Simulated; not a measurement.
**CHClGeLi (doublet): density, localisation and related maps**

Input file:

```
crystal:
  periodic: [false, false, false]
  atoms:
    - symbol: C
      position_ang: [-1.054907, -0.730191, 0.319203]
    - symbol: Cl
      position_ang: [-2.983376, -0.039167, -2.059665]
    - symbol: Ge
      position_ang: [-1.279062, 0.759555, -0.806912]
    - symbol: Li
      position_ang: [-1.770121, -0.556457, 2.141092]
    - symbol: H
      position_ang: [-0.810852, -1.752077, -0.027582]
basis:
  gaussian:
    orbitals: def2-TZVPD
magnetization:
  spin_polarized: true
  initial_magnetization: 1
hamiltonian:
  xc: {name: PBE0}
output: {forces: true, orbitals: {seedname: orbitals}}
```

Run with:

```sh
dft run input.yaml --threads 1 --pin off --max-ram 2610MiB --events-out events.jsonl --progress --plain --runs-dir runs
```

Geometry: PBE0-D3(BJ)/def2-SVP.

Method: isolated molecule in a Gaussian basis; Kohn-Sham density functional theory, functional PBE0.

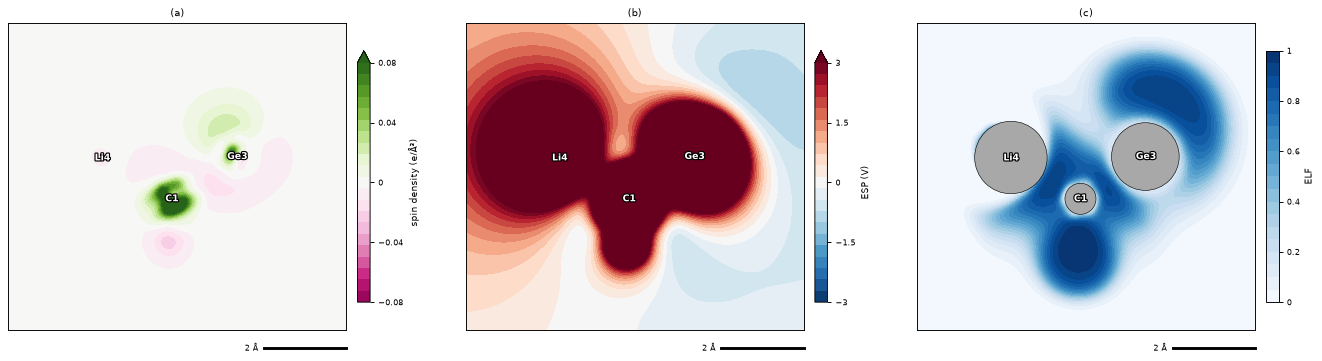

Figure 1. (a) spin density (α minus β); (b) electrostatic potential; (c) electron localisation function on the plane of atoms Ge3, C1 and Li4. Grey discs cover the atomic cores in the ELF map.

> What do the fields say about this system?

The section cuts through C, Ge and Li sites.
C–Ge (1.88 Å): the ELF peaks at about 0.90 in the valence shell of C, 0.7 Å from its nucleus, and is about 0.60 at the midpoint.
C–Li (1.96 Å): the ELF peaks at about 0.95 in the valence shell of C, 0.8 Å from its nucleus, and is about 0.85 at the midpoint.
The unpaired spin (1 electron) lies mostly on C1 (about 0.7), Ge3 (about 0.1) and Cl2 (about 0.1), in electrons by Hirshfeld's partition.
Outside the dense part of the molecule the potential is most negative (−1.0 V) near Ge3.

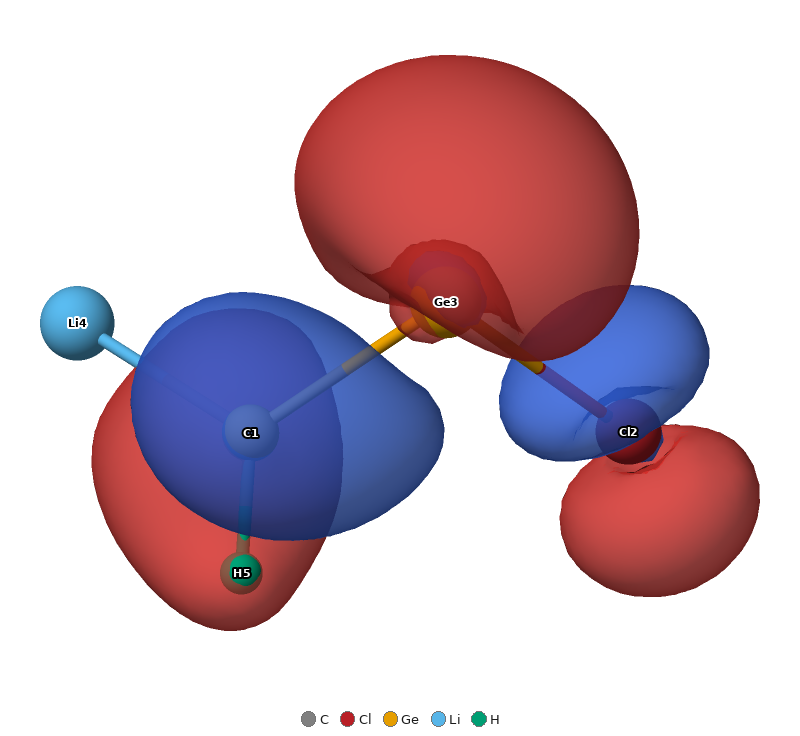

Figure 2. The HOMO (α) at ±0.1 Å⁻³ᐟ² (red and blue are the two phases), seen at a tilt.

> What is the character of this orbital?

Its weight (Hirshfeld) is mainly on Ge3 (about 45 %), C1 (about 35 %) and Cl2 (about 15 %). Its energy is −5.72 eV.

The run behind this (5 atoms in its input) needed 18 s (wall time) on one thread of Arm Neoverse V1. The host was shared, so the time is rough. The program was a development build.
